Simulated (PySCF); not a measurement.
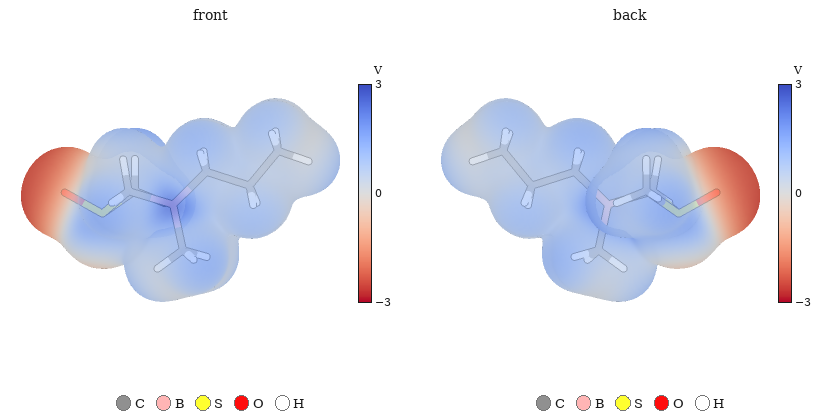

*C6H15BOS. The molecular electrostatic potential painted on the density surface at 0.004 e/bohr³, seen from the front and from behind; red is negative and blue positive.*

Geometry: GFN2-xTB.

All numbers below come from PBE0/pcSseg-1, SCF density, gas phase, non-relativistic (PySCF 2.14.0).

```csv
atom,x (Å),y (Å),z (Å)
C,3.2164,1.1759,-0.4580
C,2.1711,0.0663,-0.4840
C,0.9274,0.4361,0.3281
B,-0.2400,-0.6258,0.4077
C,-0.1725,-2.0155,-0.3288
C,-1.5164,-0.2830,1.2560
S,-3.0731,-0.5115,0.2528
C,-2.6258,0.7339,-1.0386
O,-4.1438,0.1079,1.0361
H,4.0939,0.8933,-1.0354
H,3.5311,1.3801,0.5634
H,2.8112,2.0936,-0.8797
H,1.8873,-0.1324,-1.5197
H,2.6081,-0.8490,-0.0804
H,0.5262,1.3760,-0.0668
H,1.2452,0.6833,1.3471
H,-1.1147,-2.5583,-0.3286
H,0.5651,-2.6511,0.1621
H,0.1658,-1.9250,-1.3596
H,-1.5689,0.7219,1.6722
H,-1.6537,-0.9884,2.0767
H,-1.7515,0.3754,-1.5686
H,-2.4298,1.6893,-0.5651
H,-3.4703,0.8269,-1.7143
```

**Describe the electrostatic potential map.**

The most negative region (about −2.4 V) lies over O9, the most positive (about +2.0 V) over B4. O9 is a likely acceptor of a hydrogen bond.

Cost: the PBE0/pcSseg-1 NMR shielding run behind this (24 atoms in its input) took 2.1 min of wall time on one thread of Arm Neoverse N1, with a peak memory of 1.1 GiB. The host was shared, so the time is rough.
